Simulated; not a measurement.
## Ge_Ga (+1) in a 54-atom cell of GaN (F-43m)

Wanted: the geometry of Ge_Ga at charge +1 in GaN (F-43m), and the states that it brings. We take a cell of 54 host atoms with 1 Ga taken out and 1 Ge put in.

Method: plane-wave PAW DFT, r2SCAN; relaxation and single points of a defect supercell at fixed charge in a uniform background.

**1. The starting structure**

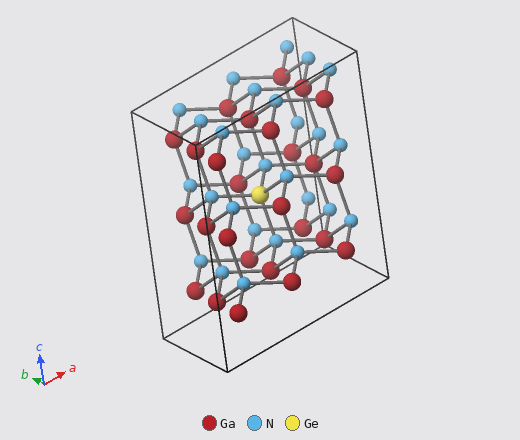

The starting structure, seen slightly off an axis (gallium red, nitrogen blue, germanium yellow).

The cell holds 54 atoms: 26 Ga, 27 N and 1 Ge. Cell: a = 9.542 Å, b = 9.542 Å, c = 9.542 Å, α = 60.0°, β = 60.0°, γ = 60.0°. It derives from GaN (space group F-43m). Nearest the centre at fractional (0.333, 0.667, 0.667): Ge35 at 0.00 Å, N30 at 1.95 Å, N18 at 1.95 Å, N34 at 1.95 Å, N36 at 1.95 Å, Ga33 at 3.18 Å, Ga17 at 3.18 Å, Ga29 at 3.18 Å. The cell carries charge +1.

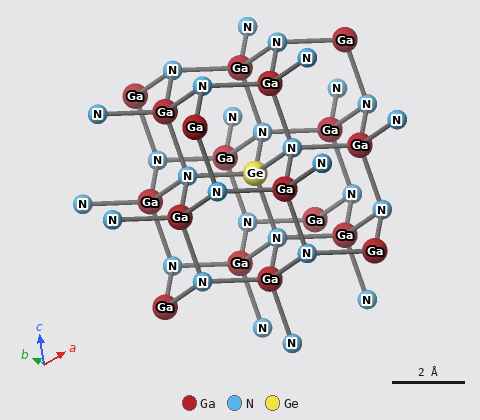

The atoms within 5 Å of the centre.

As a file:

```xyz
54
Lattice="0.0000 6.7473 6.7473 6.7473 0.0000 6.7473 6.7473 6.7473 0.0000" Properties=species:S:1:pos:R:3 pbc="T T T"
Ga    0.0000    0.0000    0.0000
N     1.1245    1.1245    1.1245
Ga    2.2491    2.2491    0.0000
N     3.3736    3.3736    1.1245
Ga    4.4982    4.4982    0.0000
N     5.6227    5.6227    1.1245
Ga    2.2491    0.0000    2.2491
N     3.3736    1.1245    3.3736
Ga    4.4982    2.2491    2.2491
N     5.6227    3.3736    3.3736
Ga    6.7473    4.4982    2.2491
N     7.8718    5.6227    3.3736
Ga    4.4982    0.0000    4.4982
N     5.6227    1.1245    5.6227
Ga    6.7473    2.2491    4.4982
N     7.8718    3.3736    5.6227
Ga    8.9964    4.4982    4.4982
N    10.1209    5.6227    5.6227
Ga    0.0000    2.2491    2.2491
N     1.1245    3.3736    3.3736
Ga    2.2491    4.4982    2.2491
N     3.3736    5.6227    3.3736
Ga    4.4982    6.7473    2.2491
N     5.6227    7.8718    3.3736
Ga    2.2491    2.2491    4.4982
N     3.3736    3.3736    5.6227
Ga    4.4982    4.4982    4.4982
N     5.6227    5.6227    5.6227
Ga    6.7473    6.7473    4.4982
N     7.8718    7.8718    5.6227
Ga    4.4982    2.2491    6.7473
N     5.6227    3.3736    7.8718
Ga    6.7473    4.4982    6.7473
N     7.8718    5.6227    7.8718
Ge    8.9964    6.7473    6.7473
N    10.1209    7.8718    7.8718
Ga    0.0000    4.4982    4.4982
N     1.1245    5.6227    5.6227
Ga    2.2491    6.7473    4.4982
N     3.3736    7.8718    5.6227
Ga    4.4982    8.9964    4.4982
N     5.6227   10.1209    5.6227
Ga    2.2491    4.4982    6.7473
N     3.3736    5.6227    7.8718
Ga    4.4982    6.7473    6.7473
N     5.6227    7.8718    7.8718
Ga    6.7473    8.9964    6.7473
N     7.8718   10.1209    7.8718
Ga    4.4982    4.4982    8.9964
N     5.6227    5.6227   10.1209
Ga    6.7473    6.7473    8.9964
N     7.8718    7.8718   10.1209
Ga    8.9964    8.9964    8.9964
N    10.1209   10.1209   10.1209
```

The host's dielectric constants go in as inputs: 6.00 for the electrons alone, 10.56 with the ions, computed on the host (DFPT, PBEsol, on the r2SCAN cell), and a cell off the functional's own equilibrium shifts the ionic part.

The cell's shortest repeat is 9.5 Å.

**2. Relaxing the atoms, r2SCAN**

Each atom starts 0.05 Å or so off its site in a random direction: a symmetric start keeps its symmetry, and would miss off-centre moves and Jahn–Teller distortions. Forces are taken on a 2×2×2 shifted mesh. The cell holds 1 electron fewer than the neutral one, with a uniform background that keeps it neutral on the whole.

File qp1.relax/input.yaml:

```yaml
crystal:
  lattice:
    - [0.0, 6.74729083, 6.74729083]
    - [6.74729083, 0.0, 6.74729083]
    - [6.74729083, 6.74729083, 0.0]
  atoms:
    - { symbol: Ga, position: [0.0, 0.0, 0.0] }
    - { symbol: "N", position: [0.08333333, 0.08333333, 0.08333333] }
    - { symbol: Ga, position: [0.0, 0.0, 0.33333333] }
    - { symbol: "N", position: [0.08333333, 0.08333333, 0.41666667] }
    - { symbol: Ga, position: [0.0, 0.0, 0.66666667] }
    - { symbol: "N", position: [0.08333333, 0.08333333, 0.75] }
    - { symbol: Ga, position: [0.0, 0.33333333, 0.0] }
    - { symbol: "N", position: [0.08333333, 0.41666667, 0.08333333] }
    - { symbol: Ga, position: [0.0, 0.33333333, 0.33333333] }
    - { symbol: "N", position: [0.08333333, 0.41666667, 0.41666667] }
    - { symbol: Ga, position: [0.0, 0.33333333, 0.66666667] }
    - { symbol: "N", position: [0.08333333, 0.41666667, 0.75] }
    - { symbol: Ga, position: [0.0, 0.66666667, 0.0] }
    - { symbol: "N", position: [0.08333333, 0.75, 0.08333333] }
    - { symbol: Ga, position: [0.0, 0.66666667, 0.33333333] }
    - { symbol: "N", position: [0.08333333, 0.75, 0.41666667] }
    - { symbol: Ga, position: [0.0, 0.66666667, 0.66666667] }
    - { symbol: "N", position: [0.08333333, 0.75, 0.75] }
    - { symbol: Ga, position: [0.33333333, 0.0, 0.0] }
    - { symbol: "N", position: [0.41666667, 0.08333333, 0.08333333] }
    - { symbol: Ga, position: [0.33333333, 0.0, 0.33333333] }
    - { symbol: "N", position: [0.41666667, 0.08333333, 0.41666667] }
    - { symbol: Ga, position: [0.33333333, 0.0, 0.66666667] }
    - { symbol: "N", position: [0.41666667, 0.08333333, 0.75] }
    - { symbol: Ga, position: [0.33333333, 0.33333333, 0.0] }
    - { symbol: "N", position: [0.41666667, 0.41666667, 0.08333333] }
    - { symbol: Ga, position: [0.33333333, 0.33333333, 0.33333333] }
    - { symbol: "N", position: [0.41666667, 0.41666667, 0.41666667] }
    - { symbol: Ga, position: [0.33333333, 0.33333333, 0.66666667] }
    - { symbol: "N", position: [0.41666667, 0.41666667, 0.75] }
    - { symbol: Ga, position: [0.33333333, 0.66666667, 0.0] }
    - { symbol: "N", position: [0.41666667, 0.75, 0.08333333] }
    - { symbol: Ga, position: [0.33333333, 0.66666667, 0.33333333] }
    - { symbol: "N", position: [0.41666667, 0.75, 0.41666667] }
    - { symbol: Ge, position: [0.33333333, 0.66666667, 0.66666667] }
    - { symbol: "N", position: [0.41666667, 0.75, 0.75] }
    - { symbol: Ga, position: [0.66666667, 0.0, 0.0] }
    - { symbol: "N", position: [0.75, 0.08333333, 0.08333333] }
    - { symbol: Ga, position: [0.66666667, 0.0, 0.33333333] }
    - { symbol: "N", position: [0.75, 0.08333333, 0.41666667] }
    - { symbol: Ga, position: [0.66666667, 0.0, 0.66666667] }
    - { symbol: "N", position: [0.75, 0.08333333, 0.75] }
    - { symbol: Ga, position: [0.66666667, 0.33333333, 0.0] }
    - { symbol: "N", position: [0.75, 0.41666667, 0.08333333] }
    - { symbol: Ga, position: [0.66666667, 0.33333333, 0.33333333] }
    - { symbol: "N", position: [0.75, 0.41666667, 0.41666667] }
    - { symbol: Ga, position: [0.66666667, 0.33333333, 0.66666667] }
    - { symbol: "N", position: [0.75, 0.41666667, 0.75] }
    - { symbol: Ga, position: [0.66666667, 0.66666667, 0.0] }
    - { symbol: "N", position: [0.75, 0.75, 0.08333333] }
    - { symbol: Ga, position: [0.66666667, 0.66666667, 0.33333333] }
    - { symbol: "N", position: [0.75, 0.75, 0.41666667] }
    - { symbol: Ga, position: [0.66666667, 0.66666667, 0.66666667] }
    - { symbol: "N", position: [0.75, 0.75, 0.75] }
  host:
    repeats: [3, 3, 3]
    atoms:
      - { symbol: Ga, position: [0.0, 0.0, 0.0] }
      - { symbol: "N", position: [0.25, 0.25, 0.25] }
total_charge: 1
basis:
  ecutwfc: 500
  xc_grid: 2
hamiltonian:
  xc: r2scan
  pseudopotentials: { kind: paw, paw: { folder: soft_1 } }
kpoints:
  mp_grid: { grid: [2, 2, 2], shift: [0.5, 0.5, 0.5] }
scf:
  occupations: { method: fixed }
  max_iter: 100
output:
  forces: true
  charged_corrections:
    epsilon: 6.0
    static_epsilon: 10.56
    defect_position: [0.333333, 0.666667, 0.666667]
relax:
  f_tol: 0.02
  max_steps: 80
  random_displacement: { amplitude: 0.05, seed: 7186 }
checkpoint:
  write: "../qp1.relax.run"
  compress: false
  write_wavefunctions: true
  write_every: 100000
```

Launch:

```bash
$ dft run input.yaml --threads 4 --pin off --max-ram 15073MiB --backend cpu --events-out ev --progress --plain --runs-dir out
```

Numbers of over 12 decimals in the logs are rounded to 6 here.

What it wrote:

```text
[... repeated set-up lines and file paths are left out, and long positions are rounded to six places ...]
Engine: dft, aarch64-unknown-linux-gnu
Pseudopotentials: kind: paw
Pseudopotential: Ga, paw, valence charge 13, recommended cutoff 500 eV (meta_gga), soft_1/Ga.paw
Pseudopotential: N, paw, valence charge 5, recommended cutoff 500 eV (meta_gga), soft_1/N.paw
Pseudopotential: Ge, paw, valence charge 14, recommended cutoff 500 eV (meta_gga), soft_1/Ge.paw
Functional definition: r2SCAN
  parameter k0 = 0.174
  parameter k1 = 0.065
  parameter a1 = 4.9479
  exchange = r2scan_x(k0 = k0, k1 = k1, a1 = a1)
  correlation = r2scan_c
Crystal: 54 atoms, lattice volume = 614.353 Å³
Basis set: ecut = 500 eV, 15593 PW (Γ), exchange–correlation on 144×144×144 points (8 copies of the dense FFT grid, shifted against one another)
Bands: 297, of which v1, the nominal top of the filled ones, is band 243 counted from 1 (242 counted from 0)
Symmetry: 1 space group operations
k-points: 4 of 8 (time reversal used)
Non-local potential: Ga, projectors of the file, l = 0: 2, l = 1: 2, l = 2: 3, l = 3: 1
Non-local potential: N, projectors of the file, l = 0: 2, l = 1: 2, l = 2: 1
Non-local potential: Ge, projectors of the file, l = 0: 2, l = 1: 2, l = 2: 3, l = 3: 1
PAW form: soft (Blöchl's): semilocal exchange-correlation on the pseudo side does not see the compensation charge
PAW frozen core: Ga, regenerated for the run's functional (the file was generated under x = pbe(κ = 0.804, μ = 0.219515), c = pbe(β = 0.066725))
PAW frozen core: N, regenerated for the run's functional (the file was generated under x = pbe(κ = 0.804, μ = 0.219515), c = pbe(β = 0.066725))
PAW frozen core: Ge, regenerated for the run's functional (the file was generated under x = pbe(κ = 0.804, μ = 0.219515), c = pbe(β = 0.066725))
PAW one-centre angular grid: Ga, 590 points (default); XC on 160 Gauss nodes
PAW one-centre angular grid: N, 302 points (default); XC on 160 Gauss nodes
PAW one-centre angular grid: Ge, 590 points (default); XC on 160 Gauss nodes
Initial density: superposition of atomic densities (chi_scale 0.1, normalization cell, long waves kept (reshape's long-wave potential 0.09 eV rms))
Initial wavefunctions: pseudopotential atomic-orbital guess
Functional: x = r2scan, c = r2scan; τ floored in thin density (d = 2e-4 eV/Å³)
SCF iter   1: F=—  HF=-113299.261236 eV  |F-HF|=—  |Δ(HF+E_count)|=         —  Δρ=1.22e-1  dr2=7.32e1  dr2_τ=7.66e0  ethr=3.10e-3  ⟨swp⟩=4.0  Hψ=4064  notcnv=0  defer=197
preconditioner: auto → Resta (q_TF=auto, 2.624 Å⁻¹)  ε∞=4.3  [insulator: Δε(μ)=3.313 eV  Ē_g=18.180 eV  n_scr=168 (ndim 8)  ℏωp=33.0 eV  f_vac=0.000  ε∞_Penn≈4.3]
SCF iter   2: F=—  HF=-113282.801800 eV  |F-HF|=—  |Δ(HF+E_count)|=    1.65e1  Δρ=5.33e-2  dr2=1.02e1  dr2_τ=1.02e0  ethr=3.10e-3  ⟨swp⟩=3.0  Hψ=2274  notcnv=0  defer=208
SCF iter   3: F=—  HF=-113283.340869 eV  |F-HF|=—  |Δ(HF+E_count)|=   5.39e-1  Δρ=1.83e-2  dr2=1.63e0  dr2_τ=1.07e-1  ethr=2.09e-3  ⟨swp⟩=2.0  Hψ=1317  notcnv=0  defer=201
SCF iter   4: F=—  HF=-113283.223297 eV  |F-HF|=—  |Δ(HF+E_count)|=   1.18e-1  Δρ=4.23e-3  dr2=6.52e-2  dr2_τ=2.77e-3  ethr=3.35e-4  ⟨swp⟩=3.8  Hψ=1982  notcnv=0  defer=208
SCF iter   5: F=—  HF=-113283.269392 eV  |F-HF|=—  |Δ(HF+E_count)|=   4.61e-2  Δρ=1.41e-3  dr2=1.15e-2  dr2_τ=9.30e-4  ethr=1.34e-5  ⟨swp⟩=3.0  Hψ=2283  notcnv=0  defer=208
SCF iter   6: F=—  HF=-113283.259841 eV  |F-HF|=—  |Δ(HF+E_count)|=   9.55e-3  Δρ=3.59e-4  dr2=8.47e-4  dr2_τ=4.22e-5  ethr=2.37e-6  ⟨swp⟩=3.0  Hψ=1983  notcnv=0  defer=208
SCF iter   7: F=—  HF=-113283.260130 eV  |F-HF|=—  |Δ(HF+E_count)|=   2.89e-4  Δρ=1.43e-4  dr2=9.38e-5  dr2_τ=1.07e-5  ethr=1.74e-7  ⟨swp⟩=2.0  Hψ=1940  notcnv=0  defer=208
SCF iter   8: F=—  HF=-113283.260154 eV  |F-HF|=—  |Δ(HF+E_count)|=   2.35e-5  Δρ=5.45e-5  dr2=1.38e-5  dr2_τ=6.37e-7  ethr=1.93e-8  ⟨swp⟩=2.0  Hψ=1971  notcnv=0  defer=208
SCF iter   9: F=-113283.260158 eV  HF=-113283.260160 eV  |F-HF|=1.91e-6  |Δ(HF+E_count)|=   5.95e-6  Δρ=2.16e-5  dr2=2.86e-6  dr2_τ=2.74e-7  ethr=2.06e-9  ⟨swp⟩=4.0  Hψ=3436  notcnv=0
SCF 1 converged in 9 iterations: F = -113283.260158 eV  dr2 = 2.86e-6
  greatest PAW one-centre occupation: 0.998 electrons in one spin orbital (limit 2), on the Ge atom at site 34 (counted from 0), in its partial waves of l = 2
relax step   1: F+E_penalty+E_count = -113283.26015761 eV  Δ(F+E_penalty+E_count) = +0.000e0 eV  max|allowed force component| = 2.199e0 eV/Å  Δτ_max = 0.0000 Å  (9 SCF iters, dr2 threshold 1.00e-5 eV, accepted)
[... the SCF cycles and remarks between the steps are left out from here to the last step ...]
relax step   2: F+E_penalty+E_count = -113284.64469810 eV  Δ(F+E_penalty+E_count) = -1.385e0 eV  max|allowed force component| = 1.306e0 eV/Å  Δτ_max = 0.0581 Å  (6 SCF iters, dr2 threshold 1.00e-4 eV, accepted)
relax step   3: F+E_penalty+E_count = -113285.08047561 eV  Δ(F+E_penalty+E_count) = -4.358e-1 eV  max|allowed force component| = 6.579e-2 eV/Å  Δτ_max = 0.0576 Å  (6 SCF iters, dr2 threshold 1.00e-4 eV, accepted)
SCF iter   1: F=—  HF=-113285.081080 eV  |F-HF|=—  |Δ(HF+E_count)|=         —  Δρ=3.92e-4  dr2=5.25e-4  dr2_τ=1.55e-3  ethr=1.44e-6  ⟨swp⟩=4.0  Hψ=2700  notcnv=0  defer=208
SCF iter   2: F=—  HF=-113285.081326 eV  |F-HF|=—  |Δ(HF+E_count)|=   2.47e-4  Δρ=1.93e-4  dr2=1.02e-4  dr2_τ=3.52e-6  ethr=1.08e-7  ⟨swp⟩=2.0  Hψ=2240  notcnv=0  defer=208
SCF iter   3: F=—  HF=-113285.081321 eV  |F-HF|=—  |Δ(HF+E_count)|=   5.51e-6  Δρ=4.05e-5  dr2=6.55e-6  dr2_τ=6.51e-7  ethr=2.11e-8  ⟨swp⟩=2.0  Hψ=1965  notcnv=0  defer=193
SCF iter   4: F=—  HF=-113285.081273 eV  |F-HF|=—  |Δ(HF+E_count)|=   4.72e-5  Δρ=1.45e-5  dr2=1.01e-6  dr2_τ=5.28e-8  ethr=1.35e-9  ⟨swp⟩=2.0  Hψ=1967  notcnv=0  defer=193
SCF iter   5: F=—  HF=-113285.081273 eV  |F-HF|=—  |Δ(HF+E_count)|=   1.20e-7  Δρ=6.04e-6  dr2=2.19e-7  dr2_τ=1.37e-8  ethr=2.08e-10  ⟨swp⟩=2.0  Hψ=1967  notcnv=0  defer=193
SCF iter   6: F=-113285.081273 eV  HF=-113285.081273 eV  |F-HF|=1.88e-9  |Δ(HF+E_count)|=   7.44e-9  Δρ=1.56e-6  dr2=1.60e-8  dr2_τ=1.39e-9  ethr=2.06e-11  ⟨swp⟩=4.0  Hψ=3768  notcnv=0
SCF 4 converged in 6 iterations: F = -113285.081273 eV  dr2 = 1.60e-8
relax step   4: F+E_penalty+E_count = -113285.08127349 eV  Δ(F+E_penalty+E_count) = -7.979e-4 eV  max|allowed force component| = 3.160e-3 eV/Å  Δτ_max = 0.0047 Å  (6 SCF iters, accepted)
NSCF: frozen V_eff on 4 k-points
the band table was solved once a step of the walk had ended and its energy, with any forces and stress, was formed, with the checks that follow a solve (4668 applications of the Hamiltonian). They found nothing against the state; [...]
iter 1 solved again at ethr=3.29e-12 eV; its pass at ethr=3.10e-3 eV (dr2=1.60e-8 eV) is discarded
SCF iter   1: F=—  HF=-113285.081273 eV  |F-HF|=—  |Δ(HF+E_count)|=         —  Δρ=1.56e-6  dr2=1.60e-8  dr2_τ=1.39e-9  ethr=3.29e-12  ⟨swp⟩=2.5  Hψ=4097  notcnv=0
SCF iter   2: F=-113285.081273 eV  HF=-113285.081273 eV  |F-HF|=3.17e-9  |Δ(HF+E_count)|=   3.89e-9  Δρ=9.05e-7  dr2=5.60e-9  dr2_τ=1.87e-10  ethr=3.29e-12  ⟨swp⟩=3.0  Hψ=3147  notcnv=0
SCF 5 converged in 2 iterations: F = -113285.081273 eV  dr2 = 5.60e-9
NSCF: frozen V_eff on 4 k-points
the band table was solved once a step of the walk had ended and its energy, with any forces and stress, was formed, with the checks that follow a solve (3586 applications of the Hamiltonian). They found nothing against the state; [...]
SCF converged after 2 iterations
Free energy (F): -113285.081273 eV
Harris-Foulkes:  -113285.081273 eV  (|F-HF|=3.17e-9)
Internal energy: -113285.081273 eV  (E = F + TS)
E sigma→0 (E₀):  -113285.081273 eV
Fermi energy:    9.395118 eV
--- Per-component energies (eV) ---
  E_band       = -503.643072
  E_kinetic    = 6458.285326
  E_local      = -38814.553296  (includes V_loc(G=0)·N_el)
  E_nonlocal   = -1121.772701
  E_hartree    = 24317.080704
  E_xc         = -3125.417534
  E_vxc        = -3775.819505  (∫ρ·V_xc dr)
  E_paw        = -57838.676329  (= ΣΔE_a)
  E_vpaw       = -12089.855302  (= ΣTr[D̂ρ^β])
  E_aug_tail   = 0.000448  (compensation charges beyond the density's cutoff)
  E_vtau       = 205.910003  (kinetic-family band-sum trace: ∫τ·v_τ [+ j·A + Jᵃ·Aᵃ] dr)
  E_ewald      = -43141.164183
  E_core_change = -18.863709  (= ΣΔE_core)
  E_smearing   = -0.000000  (= −TS)
  E_closure    = 0.000000  (closes the sum)
  E_deformation_potential = 18.115928  (in the stress; not in F)
  Σ components = -113285.081273   (vs F -113285.081273, Δ=0.00e0)
--- Forces (eV/Å), atoms counted from 1 ---
  atom   1  Ga    -0.00041874     0.00012143     0.00003270
  atom   2  N      0.00037058    -0.00062404    -0.00077331
  [... 14 atoms left out ...]
  atom  17  Ga    -0.00027162    -0.00044351    -0.00033333
  atom  18  N      0.00201300    -0.00216608    -0.00318894
  [... 6 atoms left out ...]
  atom  25  Ga     0.00038419     0.00074041    -0.00082761
  [... 3 atoms left out ...]
  atom  29  Ga    -0.00042875     0.00009100    -0.00044502
  atom  30  N     -0.00265418     0.00237134    -0.00276031
  [... 2 atoms left out ...]
  atom  33  Ga    -0.00064094    -0.00017650     0.00013036
  atom  34  N     -0.00268544    -0.00297876     0.00204457
  atom  35  Ge    -0.00040372    -0.00076861    -0.00051145
  atom  36  N      0.00265883     0.00278792     0.00276902
  [... 10 atoms left out ...]
  atom  47  Ga    -0.00052462     0.00068526     0.00015549
  [... 7 atoms left out ...]
  max |Σ_I F_I| component: 5.00e-3 eV/Å
--- Charged-cell corrections in eV (Makov–Payne, q = +1.000 e, ε = 10.560) ---
  F (periodic)     = -113285.081273  (uncorrected; the corrections below are reported, never added to it)
  E_corr1          = +0.231646  (monopole, q²α_M/2εL)
  F Makov-Payne    = -113284.849628  (F + E_corr1; no measured alignment; for a localised charge, not one spread in a band: unchecked)
  no potential alignment in this run, which stands beside a crystal: run the host's input off dft write-host-input, and read the two finished runs by dft place-levels (neither reads a slab, a wire or a sheet, whose cell leaves a vacuum)
--- Band table (eV) ---
  k-point 0: bands = ["-15.4417", "-15.4415", "-15.4415", "-15.3226", [... 289 left out ...] "18.6189", "18.9043", "18.9669", "19.7656"]
  k-point 1: bands = ["-15.4417", "-15.4415", "-15.4415", "-15.3226", [... 289 left out ...] "18.4584", "18.4887", "19.1007", "19.2202"]
  [... further k-points left out ...]
--- Relaxed structure (4 steps of the walk, 4 accepted, 0 SCFs on fresh bases) ---
  F+E_penalty+E_count = -113285.08127349 eV   max|allowed force component| = 3.160e-3 eV/Å
  atoms:
    - { symbol: Ga, position: [-0.000986, 0.001142, 0.000621] }
    - { symbol: N, position: [0.082822, 0.083993, 0.083478] }
    [... 14 atoms left out ...]
    - { symbol: Ga, position: [-0.000650, 0.666011, 0.665505] }
    - { symbol: N, position: [0.090634, 0.748051, 0.747535] }
    [... 6 atoms left out ...]
    - { symbol: Ga, position: [0.331537, 0.333834, 0.002882] }
    [... 3 atoms left out ...]
    - { symbol: Ga, position: [0.331527, 0.333834, 0.665497] }
    - { symbol: N, position: [0.413566, 0.425114, 0.747533] }
    [... 2 atoms left out ...]
    - { symbol: Ga, position: [0.331523, 0.666017, 0.333324] }
    - { symbol: N, position: [0.413567, 0.748050, 0.424603] }
    - { symbol: Ge, position: [0.332836, 0.667314, 0.666803] }
    - { symbol: N, position: [0.413571, 0.748056, 0.747537] }
    [... 10 atoms left out ...]
    - { symbol: Ga, position: [0.668918, 0.333835, 0.665499] }
    [... 7 atoms left out ...]
```

The job ended after 4.2 min (4 threads of Arm Neoverse V1, shared host; peak memory 5.3 GiB; 17 min of CPU time).

Step by step:

```csv
step,energy less that of the first step (eV),largest force component (eV/Å)
1,0.0000,2.1994
2,-1.3845,1.3058
3,-1.8203,0.0658
4,-1.8211,0.0032
```

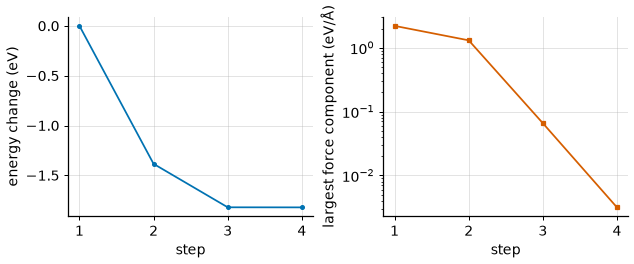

Energy and largest force along the relaxation.

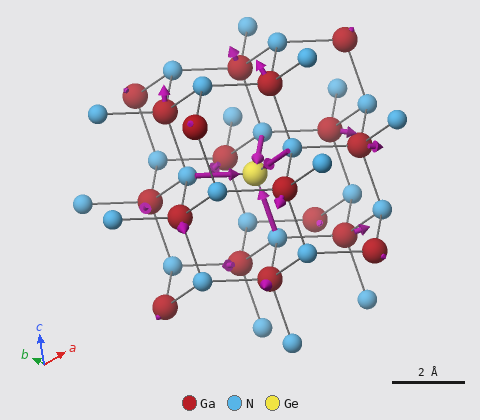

Displacements in the relaxation from the typed sites near the centre, exaggerated, the mean shift taken out; the longest in the cell stands for 0.06 Å.

The atoms that moved most (Å, from the sites as typed, ahead of the random displacement, the mean shift of all atoms taken out):

```
atom      dx      dy      dz  length
 N18  -0.035   0.035   0.035   0.061
 N34   0.035   0.035  -0.035   0.061
 N30   0.035  -0.035   0.035   0.061
 N36  -0.035  -0.035  -0.035   0.061
Ga29  -0.010  -0.018  -0.010   0.022
Ga33  -0.010  -0.010  -0.018   0.022
Ga17  -0.018  -0.010  -0.010   0.022
Ga13   0.010   0.018  -0.010   0.022
```

The largest force component ends at 0.0032 eV/Å, within the tolerance of 0.02 eV/Å. The energy fell by 1.82 eV, counted from the randomly displaced start.

Neighbours of Ge35 at the end:

```csv
atom,distance (Å)
N30,1.887
N34,1.887
N18,1.887
N36,1.887
Ga51,3.195
Ga5,3.195
Ga25,3.195
Ga47,3.195
Ga21,3.195
Ga13,3.195
Ga31,3.195
Ga33,3.195
Ga23,3.195
Ga17,3.195
Ga29,3.195
Ga53,3.195
```

(Part 1 of 2 ends here.)

[Logs are printed without paths, hosts, clocks, repeated set-up lines and the standing remarks that a program may print on its own settings, such as how far it seeks lower states.]

[Hosts, paths, dates, database ids (printed as entryN), source tags and the programs' standing remarks are cut or masked in the printed files.]

[A defect's name tells the site on which it was built; relaxed atoms can leave that site.]

[For some hosts the program warned that the k-mesh of the response run may be too coarse for force constants and the static dielectric constant; such warnings are not shown here.]
